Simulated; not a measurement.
**BF: geometry relaxation (part 1 of 2)**

System: BF (2 atoms in the cell).
Method: DFT PBE, scalar-relativistic, plane waves, PAW, no spin polarisation.

The structure was made by swapping elements on the sites of another compound; it need not be a known phase. It belongs to a series of runs on one base structure; here: caesium chloride type (Pm-3m, No. 221).

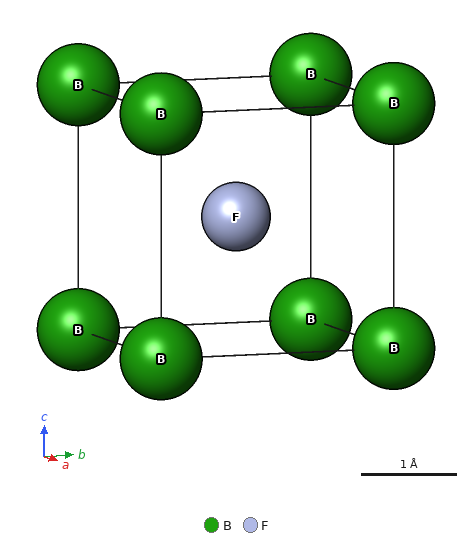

The input geometry (ball-and-stick view of the cell of the calculation, seen slightly off an axis).

Input file
```yaml
crystal:
  lattice:
    - [2.5984020717, 0.0, 0.0]
    - [0.0, 2.5984020717, 0.0]
    - [0.0, 0.0, 2.5984020717]
  atoms:
    - { symbol: B, position: [0.0, 0.0, 0.0] }
    - { symbol: F, position: [0.5, 0.5, 0.5] }
basis:
  ecutwfc: 420
kpoints:
  mp_grid: { grid: [6, 6, 6] }
hamiltonian:
  xc: pbe
scf:
  occupations: { method: gaussian, width: 0.1 }
  lower_state_search: "off"
output:
  forces: true
  stress: true
  eigenvalues: true
relax:
  adjacent_minimum: "off"
  f_tol: 0.04
  max_steps: 70
  cell: { stress_tol: 0.4 }
```

Hardware: 1 thread of INTEL XEON PLATINUM @ 2.10GHz (Emerald Rapids), 24 GiB of memory available, shared host.

Command:
```bash
dft run input.yaml --threads 1 --pin off --max-ram 2560MiB --backend cpu --events-out ev --progress --plain --runs-dir out
```

The program's output
```
Engine: dft, x86_64-unknown-linux-gnu
Pseudopotentials: kind: paw
Pseudopotential: B, paw, valence charge 3, recommended cutoff 420 eV (normal), B.paw
Pseudopotential: F, paw, valence charge 7, recommended cutoff 420 eV (normal), F.paw
Functional definition: PBE
  parameter kappa = 0.804
  parameter beta = 0.06672455060314922
  exchange = pbe_x(kappa = kappa, mu = beta*pi^2/3)
  correlation = pbe_c(beta = beta)
Crystal: 2 atoms, lattice volume = 17.544 Å³
Basis set: ecut = 420 eV, 341 PW (Γ), exchange–correlation on 36×36×36 points (8 copies of the dense FFT grid, shifted against one another)
Bands: 9, of which v1, the nominal top of the filled ones, is band 5 counted from 1 (4 counted from 0)
Symmetry: 48 space group operations
Space group: Pm-3m (ITA 221), of the structure as read, at distance tolerance 2.6e-5 Å
k-points: 20 of 216
Non-local potential: B, projectors of the file, l = 0: 2, l = 1: 2, l = 2: 1
Non-local potential: F, projectors of the file, l = 0: 2, l = 1: 2, l = 2: 1
PAW form: soft (Blöchl's): semilocal exchange-correlation on the pseudo side does not see the compensation charge
PAW one-centre angular grid: B, 110 points (default); XC on 64 Gauss nodes
PAW one-centre angular grid: F, 110 points (default); XC on 64 Gauss nodes
Initial density: superposition of atomic densities (neutral atoms: chi_scale 0, normalization atom), corrected by the library's trained network
Initial wavefunctions: pseudopotential atomic-orbital guess
Functional: x = pbe(κ = 0.804, μ = 0.2195149727645171), c = pbe(β = 0.06672455060314922)
SCF iter   1: F=—  HF=-959.151681 eV  |F-HF|=—  |Δ(HF+E_count)|=         —  Δρ=8.97e-3  dr2=8.69e-3  ethr=1.77e-3  ⟨swp⟩=4.5  Hψ=1041  notcnv=0
preconditioner: auto → none  [insulator: Δε(μ)=0.406 eV  Ē_g=15.988 eV  σ=0.100 eV  W_gap=0.67  n_scr=6 (ndim 8)  ℏωp=28.0 eV  f_vac=0.000  D(μ)=0.15/eV (n_scr^D=0)  ε∞_Penn≈4.1]
SCF iter   2: F=—  HF=-959.149992 eV  |F-HF|=—  |Δ(HF+E_count)|=   1.69e-3  Δρ=1.87e-3  dr2=3.12e-4  ethr=8.69e-5  ⟨swp⟩=1.6  Hψ=375  notcnv=0
SCF iter   3: F=—  HF=-959.150232 eV  |F-HF|=—  |Δ(HF+E_count)|=   2.40e-4  Δρ=6.70e-4  dr2=2.87e-5  ethr=3.12e-6  ⟨swp⟩=2.0  Hψ=259  notcnv=0
SCF iter   4: F=—  HF=-959.150250 eV  |F-HF|=—  |Δ(HF+E_count)|=   1.80e-5  Δρ=4.23e-5  dr2=1.45e-7  ethr=2.87e-7  ⟨swp⟩=2.5  Hψ=280  notcnv=0
iter 5 did not close the SCF: its close was put off for the readings that it lacked (scf_convergence_deferred on its scf_iter line)
SCF iter   5: F=-959.150250 eV  HF=-959.150250 eV  |F-HF|=2.07e-9  |Δ(HF+E_count)|=   1.84e-8  Δρ=6.26e-6  dr2=4.46e-9  ethr=1.45e-9  ⟨swp⟩=2.1  Hψ=268  notcnv=0
SCF iter   6: F=-959.150250 eV  HF=-959.150250 eV  |F-HF|=1.40e-11  |Δ(HF+E_count)|=  6.77e-10  Δρ=3.67e-7  dr2=1.88e-11  ethr=4.46e-11  ⟨swp⟩=1.1  Hψ=546  notcnv=0
SCF 1 converged in 6 iterations: F = -959.150250 eV  dr2 = 1.88e-11
  greatest PAW one-centre occupation: 0.942 electrons in one spin orbital (limit 2), on the F atom at site 1 (counted from 0), in its partial waves of l = 0
relax step   1: F+E_penalty+E_count = -959.15024991 eV  Δ(F+E_penalty+E_count) = +0.000e0 eV  max|allowed force component| = 6.147e-29 eV/Å  Δτ_max = 0.0000 Å  P = +22.530 GPa  Ω = 17.544 Å³  (6 SCF iters, dr2 threshold 1.00e-7 eV, accepted)
Crystal: 2 atoms, lattice volume = 20.218 Å³
Basis set: ecut = 420 eV, 389 PW (Γ), exchange–correlation on 36×36×36 points (8 copies of the dense FFT grid, shifted against one another)
Initial density: handed on by an earlier stage of this run
Initial wavefunctions: those handed on with the density
iter 1 solved again at ethr=3.96e-4 eV; its pass at ethr=3.10e-3 eV (dr2=3.96e-2 eV) is discarded
SCF iter   1: F=—  HF=-959.352545 eV  |F-HF|=—  |Δ(HF+E_count)|=         —  Δρ=1.13e-2  dr2=3.97e-2  ethr=3.96e-4  ⟨swp⟩=1.0  Hψ=1419  notcnv=0
preconditioner: auto → none  [insulator: Δε(μ)=0.325 eV  Ē_g=14.973 eV  σ=0.100 eV  W_gap=0.67  n_scr=6 (ndim 8)  ℏωp=26.1 eV  f_vac=0.000  D(μ)=0.15/eV (n_scr^D=0)  ε∞_Penn≈4.0]
SCF iter   2: F=—  HF=-959.341979 eV  |F-HF|=—  |Δ(HF+E_count)|=   1.06e-2  Δρ=4.11e-3  dr2=3.37e-3  ethr=3.96e-4  ⟨swp⟩=2.0  Hψ=238  notcnv=0
SCF iter   3: F=—  HF=-959.340934 eV  |F-HF|=—  |Δ(HF+E_count)|=   1.05e-3  Δρ=6.50e-4  dr2=3.67e-5  ethr=3.37e-5  ⟨swp⟩=1.7  Hψ=267  notcnv=0
SCF iter   4: F=—  HF=-959.341276 eV  |F-HF|=—  |Δ(HF+E_count)|=   3.43e-4  Δρ=1.05e-4  dr2=1.01e-6  ethr=3.67e-7  ⟨swp⟩=2.3  Hψ=280  notcnv=0
iter 5 did not close the SCF: its close was put off for the readings that it lacked (scf_convergence_deferred on its scf_iter line)
SCF iter   5: F=-959.341278 eV  HF=-959.341278 eV  |F-HF|=1.37e-9  |Δ(HF+E_count)|=   1.79e-6  Δρ=5.62e-6  dr2=4.54e-9  ethr=1.01e-8  ⟨swp⟩=2.1  Hψ=268  notcnv=0
SCF iter   6: F=-959.341278 eV  HF=-959.341278 eV  |F-HF|=1.51e-11  |Δ(HF+E_count)|=   1.44e-9  Δρ=4.10e-7  dr2=1.75e-11  ethr=4.54e-11  ⟨swp⟩=1.4  Hψ=533  notcnv=0
SCF 2 converged in 6 iterations: F = -959.341278 eV  dr2 = 1.75e-11
  greatest PAW one-centre occupation: 0.939 electrons in one spin orbital (limit 2), on the F atom at site 1 (counted from 0), in its partial waves of l = 0
relax step   2: F+E_penalty+E_count = -959.34127807 eV  Δ(F+E_penalty+E_count) = -1.910e-1 eV  max|allowed force component| = 5.382e-31 eV/Å  Δτ_max = 0.0000 Å  P = +3.262 GPa  Ω = 20.218 Å³  energy of the carried Pulay correction = -1.205e-2 eV  (6 SCF iters, dr2 threshold 2.00e-7 eV, accepted)
Crystal: 2 atoms, lattice volume = 20.753 Å³
Basis set: ecut = 420 eV, 437 PW (Γ), exchange–correlation on 36×36×36 points (8 copies of the dense FFT grid, shifted against one another)
iter 1 solved again at ethr=8.17e-6 eV; its pass at ethr=3.10e-3 eV (dr2=8.17e-4 eV) is discarded
SCF iter   1: F=—  HF=-959.344875 eV  |F-HF|=—  |Δ(HF+E_count)|=         —  Δρ=1.81e-3  dr2=9.19e-4  ethr=8.17e-6  ⟨swp⟩=1.4  Hψ=1341  notcnv=0
preconditioner: auto → none  [insulator: Δε(μ)=0.110 eV  Ē_g=14.635 eV  σ=0.100 eV  W_gap=0.53  n_scr=6 (ndim 8)  ℏωp=25.8 eV  f_vac=0.000  D(μ)=0.13/eV (n_scr^D=0)  ε∞_Penn≈4.1]
SCF iter   2: F=—  HF=-959.344636 eV  |F-HF|=—  |Δ(HF+E_count)|=   2.39e-4  Δρ=7.08e-4  dr2=9.82e-5  ethr=8.17e-6  ⟨swp⟩=1.0  Hψ=180  notcnv=0
SCF iter   3: F=—  HF=-959.345003 eV  |F-HF|=—  |Δ(HF+E_count)|=   3.67e-4  Δρ=8.57e-5  dr2=5.54e-7  ethr=9.82e-7  ⟨swp⟩=2.1  Hψ=221  notcnv=0
iter 4 did not close the SCF: its close was put off for the readings that it lacked (scf_convergence_deferred on its scf_iter line)
SCF iter   4: F=-959.345004 eV  HF=-959.345004 eV  |F-HF|=3.05e-8  |Δ(HF+E_count)|=   5.79e-7  Δρ=1.54e-5  dr2=2.01e-8  ethr=5.54e-9  ⟨swp⟩=2.2  Hψ=272  notcnv=0
iter 5 did not close the SCF: its close was put off for the readings that it lacked (scf_convergence_deferred on its scf_iter line)
SCF iter   5: F=-959.345004 eV  HF=-959.345004 eV  |F-HF|=4.68e-11  |Δ(HF+E_count)|=   3.37e-8  Δρ=1.10e-6  dr2=1.88e-10  ethr=2.01e-10  ⟨swp⟩=2.0  Hψ=261  notcnv=0
SCF iter   6: F=-959.345004 eV  HF=-959.345004 eV  |F-HF|=1.14e-13  |Δ(HF+E_count)|=  6.28e-11  Δρ=8.28e-8  dr2=3.95e-13  ethr=1.88e-12  ⟨swp⟩=1.0  Hψ=550  notcnv=0
SCF 3 converged in 6 iterations: F = -959.345004 eV  dr2 = 3.95e-13
relax step   3: F+E_penalty+E_count = -959.34500354 eV  Δ(F+E_penalty+E_count) = -3.725e-3 eV  max|allowed force component| = 1.060e-30 eV/Å  Δτ_max = 0.0000 Å  P = +0.329 GPa  Ω = 20.753 Å³  energy of the carried Pulay correction = -1.426e-2 eV  (6 SCF iters, dr2 threshold 2.00e-7 eV, accepted)
Basis set: ecut = 420 eV, 437 PW (Γ), exchange–correlation on 40×40×40 points (8 copies of the dense FFT grid, shifted against one another)
Initial wavefunctions: pseudopotential atomic-orbital guess (no wavefunctions were taken with the density)
iter 1 solved again at ethr=6.77e-6 eV; its pass at ethr=3.10e-3 eV (dr2=6.77e-4 eV) is discarded
SCF iter   1: F=—  HF=-959.385382 eV  |F-HF|=—  |Δ(HF+E_count)|=         —  Δρ=3.38e-3  dr2=4.04e-4  ethr=6.77e-6  ⟨swp⟩=1.9  Hψ=1375  notcnv=0
preconditioner: auto → none  [insulator: Δε(μ)=0.132 eV  Ē_g=14.611 eV  σ=0.100 eV  W_gap=0.62  n_scr=6 (ndim 8)  ℏωp=25.8 eV  f_vac=0.000  D(μ)=0.11/eV (n_scr^D=0)  ε∞_Penn≈4.1]
SCF iter   2: F=—  HF=-959.385544 eV  |F-HF|=—  |Δ(HF+E_count)|=   1.62e-4  Δρ=1.34e-3  dr2=4.54e-5  ethr=4.04e-6  ⟨swp⟩=2.5  Hψ=277  notcnv=0
SCF iter   3: F=—  HF=-959.385579 eV  |F-HF|=—  |Δ(HF+E_count)|=   3.52e-5  Δρ=2.11e-4  dr2=1.26e-6  ethr=4.54e-7  ⟨swp⟩=2.0  Hψ=267  notcnv=0
SCF iter   4: F=—  HF=-959.385583 eV  |F-HF|=—  |Δ(HF+E_count)|=   4.17e-6  Δρ=1.56e-5  dr2=1.32e-8  ethr=1.26e-8  ⟨swp⟩=2.5  Hψ=297  notcnv=0
iter 5 did not close the SCF: its close was put off for the readings that it lacked (scf_convergence_deferred on its scf_iter line)
SCF iter   5: F=-959.385583 eV  HF=-959.385583 eV  |F-HF|=1.02e-12  |Δ(HF+E_count)|=   2.94e-8  Δρ=1.73e-6  dr2=4.64e-10  ethr=1.32e-10  ⟨swp⟩=2.1  Hψ=276  notcnv=0
SCF iter   6: F=-959.385583 eV  HF=-959.385583 eV  |F-HF|=1.14e-13  |Δ(HF+E_count)|=  1.88e-10  Δρ=6.25e-8  dr2=5.05e-13  ethr=4.64e-12  ⟨swp⟩=1.6  Hψ=564  notcnv=0
SCF 4 converged in 6 iterations: F = -959.385583 eV  dr2 = 5.05e-13
  greatest PAW one-centre occupation: 0.938 electrons in one spin orbital (limit 2), on the F atom at site 1 (counted from 0), in its partial waves of l = 0
relax step   4: F+E_penalty+E_count = -959.38558323 eV  Δ(F+E_penalty+E_count) = -4.058e-2 eV  max|allowed force component| = 2.145e-30 eV/Å  Δτ_max = 0.0000 Å  P = +3.390 GPa  Ω = 20.753 Å³  stress off target by 3.39e0 GPa  SCF on the basis re-selected at this cell (its energy is not comparable with the rows above)  (6 SCF iters)
basis re-selected at this cell: Δ(F+E_penalty+E_count) = -4.058e-2 eV, ΔP = +3.061 GPa vs the last step (what re-selecting the basis moved, of the pressure what is left beyond the Pulay correction that the steps carried, after the strain that the cell walked since its last selection, with what the two solves' SCF thresholds leave and, on support functions, any second-order correction that the steps lacked; it is no measure of the basis error at this ecutwfc). The dense FFT grid was sized anew with the basis: this SCF ran on 20×20×20 points, the steps before it on 18×18×18, so part of this shift can come from that change (see relax.cell in the input reference). This SCF's stress stands 3.39e0 GPa from its target on what of the cell is left free (relax.cell.stress_tol is 4.00e-1 GPa) and its largest allowed force component is 2.14e-30 eV/Å (relax.f_tol is 4.00e-2 eV/Å): not within both, so this SCF does not close the relaxation
Crystal: 2 atoms, lattice volume = 21.396 Å³
iter 1 solved again at ethr=1.32e-5 eV; its pass at ethr=3.10e-3 eV (dr2=1.32e-3 eV) is discarded
SCF iter   1: F=—  HF=-959.391903 eV  |F-HF|=—  |Δ(HF+E_count)|=         —  Δρ=2.18e-3  dr2=1.55e-3  ethr=1.32e-5  ⟨swp⟩=1.0  Hψ=1333  notcnv=0
preconditioner: auto → none  [insulator: Δε(μ)=0.174 eV  Ē_g=14.417 eV  σ=0.100 eV  W_gap=0.78  n_scr=6 (ndim 8)  ℏωp=25.4 eV  f_vac=0.000  D(μ)=0.17/eV (n_scr^D=0)  ε∞_Penn≈4.1]
SCF iter   2: F=—  HF=-959.391597 eV  |F-HF|=—  |Δ(HF+E_count)|=   3.05e-4  Δρ=1.08e-3  dr2=3.90e-4  ethr=1.32e-5  ⟨swp⟩=1.0  Hψ=180  notcnv=0
SCF iter   3: F=—  HF=-959.391493 eV  |F-HF|=—  |Δ(HF+E_count)|=   1.04e-4  Δρ=5.05e-5  dr2=2.53e-7  ethr=3.90e-6  ⟨swp⟩=1.4  Hψ=190  notcnv=0
SCF iter   4: F=—  HF=-959.391429 eV  |F-HF|=—  |Δ(HF+E_count)|=   6.44e-5  Δρ=1.28e-5  dr2=1.25e-8  ethr=2.53e-9  ⟨swp⟩=2.0  Hψ=273  notcnv=0
iter 5 did not close the SCF: its close was put off for the readings that it lacked (scf_convergence_deferred on its scf_iter line)
SCF iter   5: F=-959.391429 eV  HF=-959.391429 eV  |F-HF|=5.76e-10  |Δ(HF+E_count)|=   3.63e-8  Δρ=1.78e-6  dr2=2.80e-10  ethr=1.25e-10  ⟨swp⟩=2.1  Hψ=261  notcnv=0
SCF iter   6: F=-959.391429 eV  HF=-959.391429 eV  |F-HF|=2.50e-12  |Δ(HF+E_count)|=  7.21e-10  Δρ=1.43e-7  dr2=2.42e-12  ethr=2.80e-12  ⟨swp⟩=1.0  Hψ=523  notcnv=0
SCF 5 converged in 6 iterations: F = -959.391429 eV  dr2 = 2.42e-12
relax step   5: F+E_penalty+E_count = -959.39142877 eV  Δ(F+E_penalty+E_count) = -5.846e-3 eV  max|allowed force component| = 8.415e-30 eV/Å  Δτ_max = 0.0000 Å  P = +1.073 GPa  Ω = 21.396 Å³  energy of the carried Pulay correction = -2.934e-3 eV  (6 SCF iters, dr2 threshold 2.00e-7 eV, accepted)
Crystal: 2 atoms, lattice volume = 21.719 Å³
iter 1 solved again at ethr=4.61e-6 eV; its pass at ethr=3.10e-3 eV (dr2=4.61e-4 eV) is discarded
```

The PBE cell relaxation behind this (2 atoms in its input) needed 2.1 s (wall time) on one thread of Intel Xeon Platinum 8581C (Emerald Rapids). The machine was shared with other jobs. The program was a development build.
